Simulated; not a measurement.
Geometry relaxation, with input and output: C$_{2}$H$_{6}$O (part 1 of 2)

System: C$_{2}$H$_{6}$O (disordered cell, 36 atoms in the cell).
Method: DFT PBE-D3(BJ), scalar-relativistic, plane waves, PAW, no spin polarisation.

It belongs to a series of runs on one base structure; here: start relaxed. Figures and captions count atoms from 1; the log counts them from 0 in places.

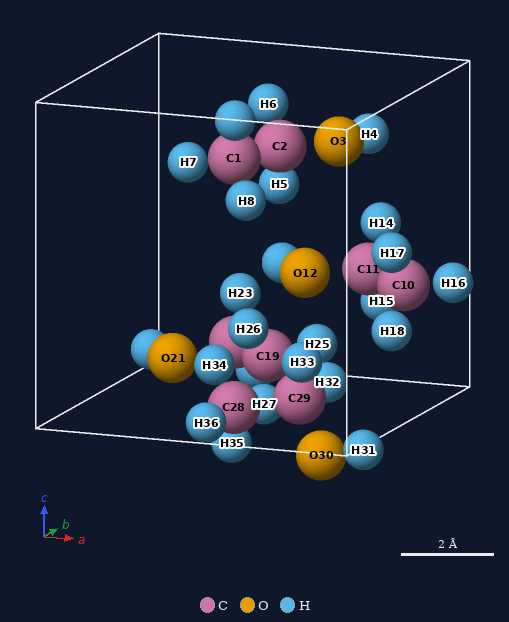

The input geometry (spheres-only view of the cell of the calculation, seen slightly off an axis; atoms are numbered from 1 in the order of the input).

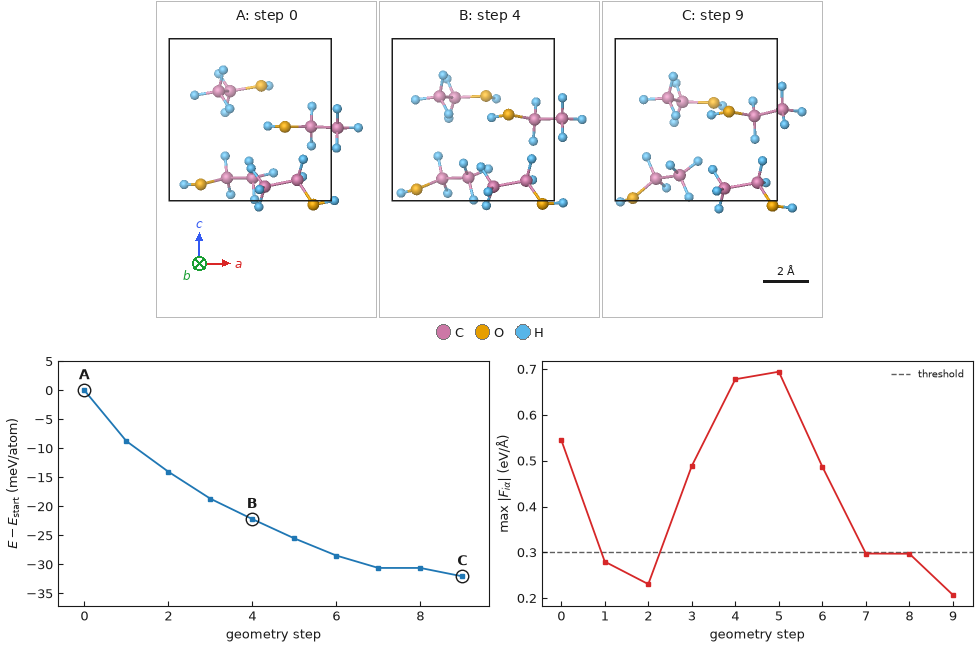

Frames of the relaxation (ball-and-stick view of the cell of the calculation, along the b axis) above the curves, on which the letters mark them (the first geometry is step 0 here and step 1 in the log).

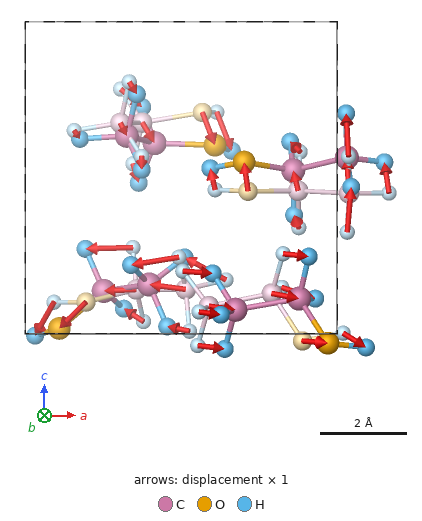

Start (faint) and end (solid) with the displacements as red arrows, at true length (ball-and-stick view of the cell of the calculation, along the b axis). After 9 geometry steps the energy has fallen by 32.0 meV per atom. The largest force component goes from 0.55 to 0.21 eV/Å. The atom that moves furthest is H26 (1.14 Å). Largest moves by element: H 1.14 Å, O 0.94 Å, C 0.86 Å. The cell doesn't change. Among the contacts that change: C29–O30 1.427 → 1.451 Å, C11–O12 1.427 → 1.444 Å, O21–H22 0.971 → 0.987 Å, O3–H4 0.971 → 0.981 Å. Among the angles that change: C20–O21–H22 107.7° → 105.0°, C19–C20–O21 107.1° → 109.7°, C2–C1–H9 110.0° → 112.1°. (Atoms are counted from 1 in the order of the input.)

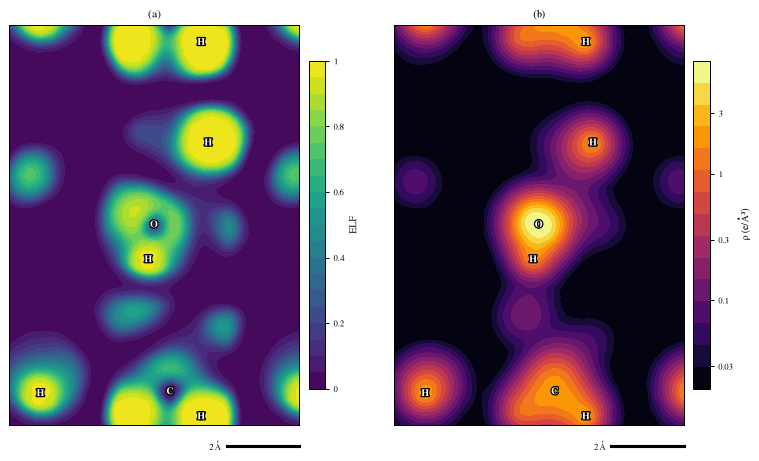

(a) ELF; (b) valence electron density on the (110) plane of the calculation cell. The section cuts through H, O and C sites. O–H (0.99 Å): ρ is about 3.7 e/Å³ halfway; the ELF climbs to about 1 towards the hydrogen, as it does in any bond to H; a covalent bond by its length. The density dies away to nearly zero in the voids. The plotted fields are those of the smooth pseudo-waves, so they aren't physical inside the PAW spheres.

The input that produced these results follows, with the program's output.

Input:
```yaml
accuracy: low
crystal:
  lattice:
    - [7.293633, 0.0, 0.0]
    - [0.0, 7.293633, 0.0]
    - [0.0, 0.0, 7.293633]
  atoms:
    - { symbol: C, position: [0.3047126, 0.8442156, 0.6758988] }
    - { symbol: C, position: [0.3748244, 1.0392912, 0.6769711] }
    - { symbol: O, position: [0.5675635, 1.0310032, 0.709426] }
    - { symbol: H, position: [0.6138233, 1.1558814, 0.7103411] }
    - { symbol: H, position: [0.3452162, 1.1058073, 0.5450054] }
    - { symbol: H, position: [0.3054322, 1.118789, 0.7845854] }
    - { symbol: H, position: [0.1568384, 0.8412397, 0.6515045] }
    - { symbol: H, position: [0.3729652, 0.7658284, 0.5681816] }
    - { symbol: H, position: [0.3332284, 0.7787948, 0.8074775] }
    - { symbol: C, position: [1.0377936, 0.3667129, 0.4503718] }
    - { symbol: C, position: [0.8748697, 0.4946436, 0.4581697] }
    - { symbol: O, position: [0.7140768, 0.3832273, 0.4566084] }
    - { symbol: H, position: [0.6086001, 0.4643766, 0.4615916] }
    - { symbol: H, position: [0.8808975, 0.5788022, 0.5830576] }
    - { symbol: H, position: [0.876699, 0.5882665, 0.3400707] }
    - { symbol: H, position: [1.1660792, 0.4442558, 0.4511754] }
    - { symbol: H, position: [1.0363367, 0.2746378, 0.5683804] }
    - { symbol: H, position: [1.0321432, 0.2840908, 0.3256816] }
    - { symbol: C, position: [0.5146135, 0.5903638, 0.1421288] }
    - { symbol: C, position: [0.3560848, 0.72393, 0.1420288] }
    - { symbol: O, position: [0.1944893, 0.6214316, 0.1013921] }
    - { symbol: H, position: [0.0918219, 0.7062529, 0.1010421] }
    - { symbol: H, position: [0.344835, 0.7912246, 0.2764196] }
    - { symbol: H, position: [0.3789583, 0.8315477, 0.039018] }
    - { symbol: H, position: [0.6432941, 0.660952, 0.1726144] }
    - { symbol: H, position: [0.4921648, 0.4842734, 0.2453123] }
    - { symbol: H, position: [0.5262476, 0.5245486, 0.0081923] }
    - { symbol: C, position: [0.5884239, 0.1224355, 0.0883216] }
    - { symbol: C, position: [0.7902499, 0.1464703, 0.1290629] }
    - { symbol: O, position: [0.8888314, 0.0730531, -0.0231277] }
    - { symbol: H, position: [1.0187851, 0.0879295, 0.001894] }
    - { symbol: H, position: [0.8222236, 0.2924551, 0.1486113] }
    - { symbol: H, position: [0.8264076, 0.0745077, 0.2564599] }
    - { symbol: H, position: [0.5049688, 0.1763719, 0.2005573] }
    - { symbol: H, position: [0.5525817, 0.1949641, -0.0376185] }
    - { symbol: H, position: [0.5567607, -0.0227247, 0.0701022] }
basis:
  ecutwfc: 420.0
kpoints:
  mp_grid: { grid: [1, 1, 1] }
hamiltonian:
  xc: pbe
  dispersion: d3bj
scf:
  occupations: { method: fermi_dirac, width: 0.05 }
  lower_state_search: "off"
relax:
  f_tol: 0.3
  max_steps: 15
  adjacent_minimum: "off"
output:
  write_density: true
  write_potential: true
  elf: true
  volumetric_format: npy
```

Run as:
```bash
dft run input.yaml --threads 1 --pin off --max-ram 3072MiB --backend cpu --events-out ev --progress --plain --runs-dir out
```

Log:
```
Engine: dft, x86_64-unknown-linux-gnu
Pseudopotentials: kind: paw
Pseudopotential: C, paw, valence charge 4, recommended cutoff 420 eV (normal), C.paw
Pseudopotential: O, paw, valence charge 6, recommended cutoff 420 eV (normal), O.paw
Pseudopotential: H, paw, valence charge 1, recommended cutoff 420 eV (normal), H.paw
Functional definition: PBE
  parameter kappa = 0.804
  parameter beta = 0.06672455060314922
  exchange = pbe_x(kappa = kappa, mu = beta*pi^2/3)
  correlation = pbe_c(beta = beta)
Crystal: 36 atoms, lattice volume = 388.000 Å³
Basis set: ecut = 420 eV, 7521 PW (Γ), exchange–correlation on 100×100×100 points (8 copies of the dense FFT grid, shifted against one another)
Bands: 76, of which v1, the nominal top of the filled ones, is band 40 counted from 1 (39 counted from 0)
Symmetry: 1 space group operations
Space group: P1 (ITA 1), of the structure as read, at distance tolerance 7.3e-5 Å
k-points: 1
Non-local potential: C, projectors of the file, l = 0: 2, l = 1: 2, l = 2: 1
Non-local potential: O, projectors of the file, l = 0: 2, l = 1: 2, l = 2: 1
Non-local potential: H, projectors of the file, l = 0: 2, l = 1: 1
PAW form: soft (Blöchl's): semilocal exchange-correlation on the pseudo side does not see the compensation charge
PAW one-centre angular grid: C, 110 points (default); XC on 64 Gauss nodes
PAW one-centre angular grid: O, 110 points (default); XC on 64 Gauss nodes
PAW one-centre angular grid: H, 110 points (default); XC on 64 Gauss nodes
Initial density: superposition of atomic densities (neutral atoms: chi_scale 0, normalization atom), corrected by the library's trained network
Initial wavefunctions: pseudopotential atomic-orbital guess
Functional: x = pbe(κ = 0.804, μ = 0.2195149727645171), c = pbe(β = 0.06672455060314922)
SCF iter   1: F=—  HF=-4661.672588 eV  |F-HF|=—  |Δ(HF+E_count)|=         —  Δρ=4.46e-3  dr2=1.25e-1  ethr=1.77e-3  ⟨swp⟩=6.0  Hψ=356  notcnv=0  defer=6
preconditioner: auto → Resta (q_TF=auto, 2.097 Å⁻¹)  ε∞=2.1  [insulator: Δε(μ)=4.746 eV  Ē_g=16.045 eV  σ=0.050 eV  W_gap=1.00  n_scr=56 (ndim 8)  ℏωp=16.9 eV  f_vac=0.293  D(μ)=0.00/eV (n_scr^D=0)  ε∞_Penn≈2.1]
SCF iter   2: F=—  HF=-4661.652021 eV  |F-HF|=—  |Δ(HF+E_count)|=   2.06e-2  Δρ=2.34e-3  dr2=2.51e-2  ethr=1.56e-4  ⟨swp⟩=3.0  Hψ=132  notcnv=0  defer=32
SCF iter   3: F=—  HF=-4661.652357 eV  |F-HF|=—  |Δ(HF+E_count)|=   3.36e-4  Δρ=1.06e-3  dr2=6.70e-3  ethr=3.13e-5  ⟨swp⟩=2.0  Hψ=88  notcnv=0  defer=32
SCF iter   4: F=—  HF=-4661.652040 eV  |F-HF|=—  |Δ(HF+E_count)|=   3.17e-4  Δρ=3.27e-4  dr2=5.28e-4  ethr=8.37e-6  ⟨swp⟩=2.0  Hψ=88  notcnv=0  defer=32
SCF iter   5: F=—  HF=-4661.652051 eV  |F-HF|=—  |Δ(HF+E_count)|=   1.04e-5  Δρ=1.02e-4  dr2=4.81e-5  ethr=6.59e-7  ⟨swp⟩=2.0  Hψ=85  notcnv=0  defer=32
SCF iter   6: F=-4661.652044 eV  HF=-4661.652044 eV  |F-HF|=7.50e-7  |Δ(HF+E_count)|=   6.20e-6  Δρ=2.61e-5  dr2=2.68e-6  ethr=6.02e-8  ⟨swp⟩=11.0  Hψ=508  notcnv=0
SCF 1 converged in 6 iterations: F = -4661.652044 eV  dr2 = 2.68e-6
  greatest PAW one-centre occupation: 0.867 electrons in one spin orbital (limit 2), on the O atom at site 2 (counted from 0), in its partial waves of l = 0
relax step   1: F+E_penalty+E_count = -4661.65204356 eV  Δ(F+E_penalty+E_count) = +0.000e0 eV  max|allowed force component| = 5.454e-1 eV/Å  Δτ_max = 0.0000 Å  (6 SCF iters, dr2 threshold 1.00e-4 eV, accepted)
Initial density: handed on by an earlier stage of this run
Initial wavefunctions: those handed on with the density
iter 1 solved again at ethr=6.63e-4 eV; its pass at ethr=3.10e-3 eV (dr2=5.30e-1 eV) is discarded
SCF iter   1: F=—  HF=-4662.018374 eV  |F-HF|=—  |Δ(HF+E_count)|=         —  Δρ=2.07e-2  dr2=5.53e-1  ethr=6.63e-4  ⟨swp⟩=1.0  Hψ=285  notcnv=0  defer=29
preconditioner: auto → Resta (q_TF=auto, 2.097 Å⁻¹)  ε∞=2.1  [insulator: Δε(μ)=4.498 eV  Ē_g=15.948 eV  σ=0.050 eV  W_gap=1.00  n_scr=56 (ndim 8)  ℏωp=16.9 eV  f_vac=0.296  D(μ)=0.00/eV (n_scr^D=0)  ε∞_Penn≈2.1]
SCF iter   2: F=—  HF=-4661.961978 eV  |F-HF|=—  |Δ(HF+E_count)|=   5.64e-2  Δρ=9.99e-3  dr2=1.09e-1  ethr=6.63e-4  ⟨swp⟩=2.0  Hψ=72  notcnv=0  defer=29
SCF iter   3: F=—  HF=-4661.968587 eV  |F-HF|=—  |Δ(HF+E_count)|=   6.61e-3  Δρ=1.96e-3  dr2=9.64e-3  ethr=1.36e-4  ⟨swp⟩=2.0  Hψ=80  notcnv=0  defer=32
SCF iter   4: F=—  HF=-4661.967053 eV  |F-HF|=—  |Δ(HF+E_count)|=   1.53e-3  Δρ=5.58e-4  dr2=7.68e-4  ethr=1.20e-5  ⟨swp⟩=2.0  Hψ=82  notcnv=0  defer=32
SCF iter   5: F=—  HF=-4661.967099 eV  |F-HF|=—  |Δ(HF+E_count)|=   4.63e-5  Δρ=1.42e-4  dr2=8.16e-5  ethr=9.60e-7  ⟨swp⟩=2.0  Hψ=82  notcnv=0  defer=32
SCF iter   6: F=—  HF=-4661.967049 eV  |F-HF|=—  |Δ(HF+E_count)|=   5.04e-5  Δρ=3.69e-5  dr2=6.87e-6  ethr=1.02e-7  ⟨swp⟩=2.0  Hψ=100  notcnv=0  defer=32
SCF iter   7: F=—  HF=-4661.967053 eV  |F-HF|=—  |Δ(HF+E_count)|=   3.59e-6  Δρ=2.14e-5  dr2=1.44e-6  ethr=8.59e-9  ⟨swp⟩=2.0  Hψ=82  notcnv=0  defer=32
SCF iter   8: F=—  HF=-4661.967052 eV  |F-HF|=—  |Δ(HF+E_count)|=   9.67e-8  Δρ=7.69e-6  dr2=1.79e-7  ethr=1.80e-9  ⟨swp⟩=2.0  Hψ=82  notcnv=0  defer=32
SCF iter   9: F=-4661.967052 eV  HF=-4661.967052 eV  |F-HF|=2.28e-9  |Δ(HF+E_count)|=   9.66e-9  Δρ=1.48e-6  dr2=8.53e-9  ethr=1.25e-10  ⟨swp⟩=9.0  Hψ=350  notcnv=0
SCF 2 converged in 9 iterations: F = -4661.967052 eV  dr2 = 8.53e-9
  greatest PAW one-centre occupation: 0.865 electrons in one spin orbital (limit 2), on the O atom at site 2 (counted from 0), in its partial waves of l = 0
relax step   2: F+E_penalty+E_count = -4661.96705248 eV  Δ(F+E_penalty+E_count) = -3.150e-1 eV  max|allowed force component| = 2.798e-1 eV/Å  Δτ_max = 0.1949 Å  (9 SCF iters, accepted)
iter 1 solved again at ethr=9.69e-4 eV; its pass at ethr=3.10e-3 eV (dr2=7.75e-1 eV) is discarded
SCF iter   1: F=—  HF=-4662.268831 eV  |F-HF|=—  |Δ(HF+E_count)|=         —  Δρ=2.40e-2  dr2=8.04e-1  ethr=9.69e-4  ⟨swp⟩=1.0  Hψ=287  notcnv=0  defer=28
preconditioner: auto → Resta (q_TF=auto, 2.097 Å⁻¹)  ε∞=2.1  [insulator: Δε(μ)=4.479 eV  Ē_g=15.923 eV  σ=0.050 eV  W_gap=1.00  n_scr=56 (ndim 8)  ℏωp=16.9 eV  f_vac=0.285  D(μ)=0.00/eV (n_scr^D=0)  ε∞_Penn≈2.1]
SCF iter   2: F=—  HF=-4662.159053 eV  |F-HF|=—  |Δ(HF+E_count)|=   1.10e-1  Δρ=1.15e-2  dr2=1.57e-1  ethr=9.69e-4  ⟨swp⟩=3.0  Hψ=80  notcnv=0  defer=28
SCF iter   3: F=—  HF=-4662.160391 eV  |F-HF|=—  |Δ(HF+E_count)|=   1.34e-3  Δρ=2.64e-3  dr2=1.79e-2  ethr=1.97e-4  ⟨swp⟩=2.0  Hψ=84  notcnv=0  defer=32
SCF iter   4: F=—  HF=-4662.156714 eV  |F-HF|=—  |Δ(HF+E_count)|=   3.68e-3  Δρ=6.76e-4  dr2=1.02e-3  ethr=2.23e-5  ⟨swp⟩=2.0  Hψ=83  notcnv=0  defer=32
SCF iter   5: F=—  HF=-4662.156824 eV  |F-HF|=—  |Δ(HF+E_count)|=   1.09e-4  Δρ=1.62e-4  dr2=1.05e-4  ethr=1.28e-6  ⟨swp⟩=2.0  Hψ=125  notcnv=0  defer=32
[...]
  greatest PAW one-centre occupation: 0.865 electrons in one spin orbital (limit 2), on the O atom at site 29 (counted from 0), in its partial waves of l = 0
relax step   3: F+E_penalty+E_count = -4662.15684531 eV  Δ(F+E_penalty+E_count) = -1.898e-1 eV  max|allowed force component| = 2.306e-1 eV/Å  Δτ_max = 0.1928 Å  (9 SCF iters, accepted)
preconditioner: auto → Resta (q_TF=auto, 2.097 Å⁻¹)  ε∞=2.1  [insulator: Δε(μ)=4.521 eV  Ē_g=15.916 eV  σ=0.050 eV  W_gap=1.00  n_scr=56 (ndim 8)  ℏωp=16.9 eV  f_vac=0.276  D(μ)=0.00/eV (n_scr^D=0)  ε∞_Penn≈2.1]
relax step   4: F+E_penalty+E_count = -4662.32404892 eV  Δ(F+E_penalty+E_count) = -1.672e-1 eV  max|allowed force component| = 4.887e-1 eV/Å  Δτ_max = 0.1947 Å  (9 SCF iters, accepted)
preconditioner: auto → Resta (q_TF=auto, 2.097 Å⁻¹)  ε∞=2.1  [insulator: Δε(μ)=4.589 eV  Ē_g=15.914 eV  σ=0.050 eV  W_gap=1.00  n_scr=56 (ndim 8)  ℏωp=16.9 eV  f_vac=0.269  D(μ)=0.00/eV (n_scr^D=0)  ε∞_Penn≈2.1]
relax step   5: F+E_penalty+E_count = -4662.45059196 eV  Δ(F+E_penalty+E_count) = -1.265e-1 eV  max|allowed force component| = 6.779e-1 eV/Å  Δτ_max = 0.1938 Å  (6 SCF iters, dr2 threshold 1.00e-4 eV, accepted)
preconditioner: auto → Resta (q_TF=auto, 2.097 Å⁻¹)  ε∞=2.1  [insulator: Δε(μ)=4.648 eV  Ē_g=15.915 eV  σ=0.050 eV  W_gap=1.00  n_scr=56 (ndim 8)  ℏωp=16.9 eV  f_vac=0.268  D(μ)=0.00/eV (n_scr^D=0)  ε∞_Penn≈2.1]
relax step   6: F+E_penalty+E_count = -4662.57035431 eV  Δ(F+E_penalty+E_count) = -1.198e-1 eV  max|allowed force component| = 6.943e-1 eV/Å  Δτ_max = 0.1915 Å  (6 SCF iters, dr2 threshold 1.00e-4 eV, accepted)
preconditioner: auto → Resta (q_TF=auto, 2.097 Å⁻¹)  ε∞=2.1  [insulator: Δε(μ)=4.678 eV  Ē_g=15.937 eV  σ=0.050 eV  W_gap=1.00  n_scr=56 (ndim 8)  ℏωp=16.9 eV  f_vac=0.268  D(μ)=0.00/eV (n_scr^D=0)  ε∞_Penn≈2.1]
  greatest PAW one-centre occupation: 0.864 electrons in one spin orbital (limit 2), on the O atom at site 29 (counted from 0), in its partial waves of l = 0
relax step   7: F+E_penalty+E_count = -4662.67671088 eV  Δ(F+E_penalty+E_count) = -1.064e-1 eV  max|allowed force component| = 4.869e-1 eV/Å  Δτ_max = 0.1976 Å  (6 SCF iters, dr2 threshold 1.00e-4 eV, accepted)
preconditioner: auto → Resta (q_TF=auto, 2.097 Å⁻¹)  ε∞=2.2  [insulator: Δε(μ)=4.705 eV  Ē_g=15.268 eV  σ=0.050 eV  W_gap=1.00  n_scr=56 (ndim 8)  ℏωp=16.4 eV  f_vac=0.269  D(μ)=0.00/eV (n_scr^D=0)  ε∞_Penn≈2.2]
relax step   8: F+E_penalty+E_count = -4662.75359460 eV  Δ(F+E_penalty+E_count) = -7.688e-2 eV  max|allowed force component| = 2.974e-1 eV/Å  Δτ_max = 0.1961 Å  (6 SCF iters, dr2 threshold 1.00e-4 eV, accepted)
preconditioner: auto → Resta (q_TF=auto, 2.097 Å⁻¹)  ε∞=2.2  [insulator: Δε(μ)=4.668 eV  Ē_g=15.231 eV  σ=0.050 eV  W_gap=1.00  n_scr=56 (ndim 8)  ℏωp=16.4 eV  f_vac=0.265  D(μ)=0.00/eV (n_scr^D=0)  ε∞_Penn≈2.2]
relax step   9: F+E_penalty+E_count = -4662.75359830 eV  Δ(F+E_penalty+E_count) = -3.702e-6 eV  max|allowed force component| = 2.970e-1 eV/Å  Δτ_max = 0.0000 Å  (4 SCF iters, accepted)
preconditioner: auto → Resta (q_TF=auto, 2.097 Å⁻¹)  ε∞=2.2  [insulator: Δε(μ)=4.618 eV  Ē_g=15.252 eV  σ=0.050 eV  W_gap=1.00  n_scr=56 (ndim 8)  ℏωp=16.4 eV  f_vac=0.263  D(μ)=0.00/eV (n_scr^D=0)  ε∞_Penn≈2.2]
```

A run of the PBE-D3(BJ) relaxation behind this (36 atoms in its input) took 18 s on one thread of Intel Xeon Platinum 8488C (Sapphire Rapids). The host was shared with other jobs. The program was a development build.
